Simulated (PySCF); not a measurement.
## Atomic calculation, with input and output: As³⁺

System: As³⁺, configuration 1s2 2s2 2p6 3s2 3p6 3d10 4s2, multiplicity 1.
Method: unrestricted HF, def2-QZVPPD, non-relativistic, point nucleus (PySCF).

## Summary

- outcome: converged
- total energy: −2232.2226 hartree
- kinetic energy: 2232.1706 hartree
- −E/T (1 by the virial theorem at the basis-set limit): 1.0000
- SCF iterations: 1
- hardware: 1 CPU thread, shared host
- CPU time: 1.5 s (integrals apart)

## The input
```python
from pyscf import gto, scf, dft, mp, cc
import basis_set_exchange as bse
mol = gto.M(atom="As 0 0 0", charge=3, spin=0, symmetry="D2h",
            basis=gto.basis.parse(bse.get_basis("def2-QZVPPD", elements=["As"], fmt="nwchem")))
mf = scf.UHF(mol)
mf.irrep_nelec = {'Ag': (6, 6), 'B1g': (1, 1), 'B2g': (1, 1), 'B3g': (1, 1), 'B1u': (2, 2), 'B2u': (2, 2), 'B3u': (2, 2)}
mf.kernel()
```

The script is an equivalent of what the driver set up; the driver started from orbitals of its own, so the log can be shorter than this script's would be, and it computed the properties (radii, ⟨L²⟩, response) afterwards. It held the occupations shell by shell, which the script's counts by irreducible representation don't always enforce.

## Output (extracts)
```
damping factor = 0
level_shift factor = 0
DIIS = <class 'pyscf.scf.diis.CDIIS'>
diis_start_cycle = 1
diis_space = 10
diis_damp = 0
SCF conv_tol = 1e-09
SCF conv_tol_grad = None
number electrons alpha = 15  beta = 15
cycle= 1 E= -2232.22257543247  delta_E= -3.91e-11  |g|= 4.15e-06  |ddm|= 2.67e-05
converged SCF energy = -2232.22257543247  <S^2> = -1.7763568e-14  2S+1 = 1
```

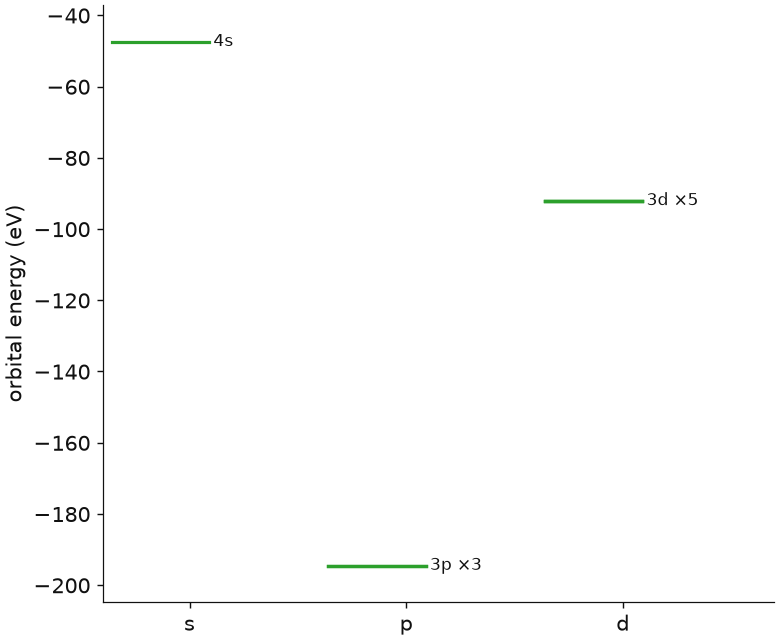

*Orbital energies of the mean field, from the top down to −194.5 eV, by angular momentum; ×n counts the orbitals under one label.*

The highest filled orbital is 4s at −47.4 eV, the lowest empty one p at −27.1 eV.

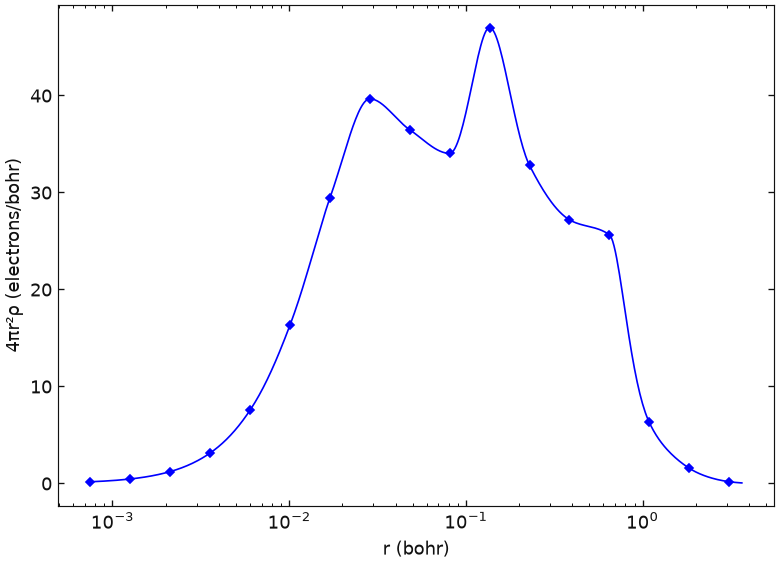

*Spherically averaged radial density 4πr²ρ of the mean field; markers are the stored points, which are sparse, and the line is a monotone interpolation between them.*

The largest stored value is 47.0 electrons/bohr at r = 0.14 bohr. Root-mean-square radii of the shells: 2p 0.198, 2s 0.223, 3s 0.649, 3p 0.671, 3d 0.739, 4s 1.92 bohr.
